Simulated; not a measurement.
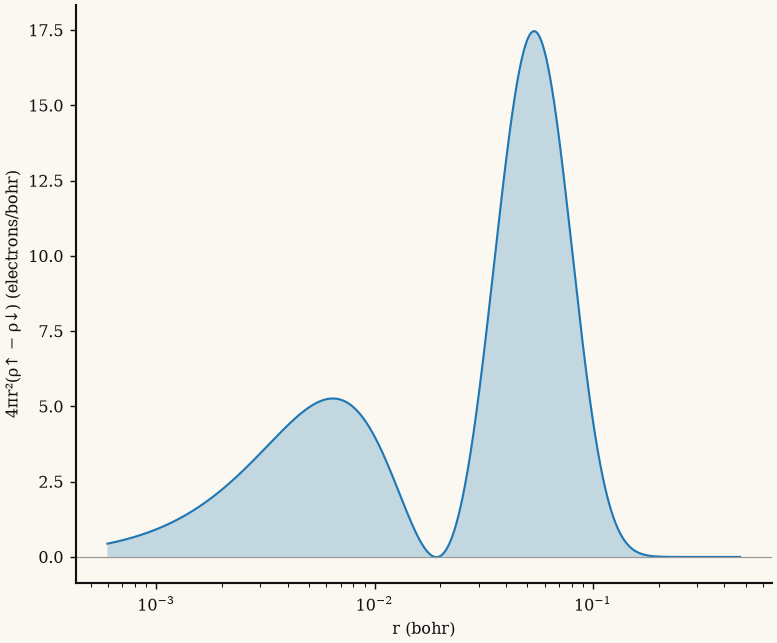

The polonium ion Po⁸¹⁺; electrons: [He] 2s1 (high spin). All numbers are computed, not measured: scalar-relativistic Kohn-Sham, BLYP, spin-polarised, spherical densities, point nucleus (the in-house radial solver).

The plot shows the radial spin density.

Question: Read the plot.

Answer: The curve integrates to 1 unpaired electron, held by 2s (+1). Its largest value, 17.5 electrons/bohr, lies near r = 0.054 bohr. Regions of the opposite sign are negligible.

The run behind this took 0.06 s of wall time on one thread (processor not recorded).
